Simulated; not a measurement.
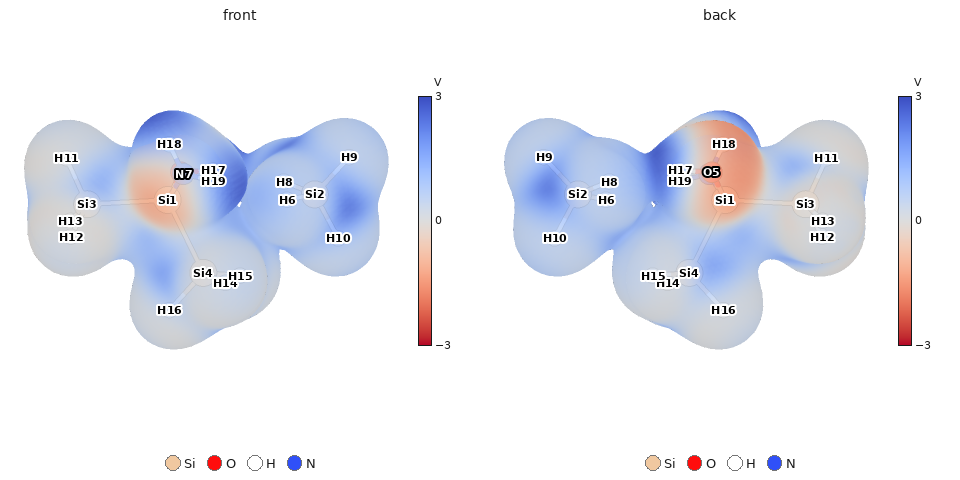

Figure. H9NOSi3···SiH4. The molecular electrostatic potential painted on the density surface at 0.004 e/bohr³, seen from the front and from behind; red is negative and blue positive.

The product side of a reaction path; geometry: PBE0-D4/def2-TZVP.

Computed with RKS PBE0-D4/def2-TZVPP.

```xyz
19

Si   -0.1936    0.5030   -0.8766
Si    1.3114   -2.3942    1.9737
Si   -1.3016    1.7614   -2.5084
Si   -1.1722    0.6911    1.2609
O    -0.3240   -1.0547   -1.4295
H     1.6064   -0.9548    1.7589
N     1.3948    1.1249   -0.7108
H     0.5069   -2.8964    0.8272
H     2.5835   -3.1550    2.0375
H     0.5401   -2.5705    3.2265
H    -0.4875    1.8375   -3.7552
H    -1.5088    3.1488   -2.0088
H    -2.6283    1.1791   -2.8447
H    -0.3064    1.4578    2.2009
H    -1.4012   -0.6593    1.8548
H    -2.4929    1.3740    1.1845
H    -0.0324   -1.7554   -0.8409
H     1.9963    1.2863   -1.5022
H     1.9096    1.0765    0.1521
```

### Which sites attract a positive test charge, and which a negative one?

A positive charge is drawn to the negative regions and a negative charge to the positive ones. The most negative region (about −1.6 V, or −37 kcal/mol for a unit charge) lies over O5, the most positive (about +2.6 V, or +60 kcal/mol for a unit charge) over H17, H18 and H19. O5 is a likely acceptor of a hydrogen bond.

The PBE0-D4/def2-TZVPP run behind this (19 atoms in its input) needed 3.3 s (wall time) on one NVIDIA H100 GPU, with 4 threads of AMD EPYC 7R13. Launch command: `dft run in.yaml --threads 4 --pin off --events-out ev --progress --plain --max-ram 41984MiB --backend cuda --devices 0, --max-vram 37GiB`. The host and GPU were shared, and the program was a development build.
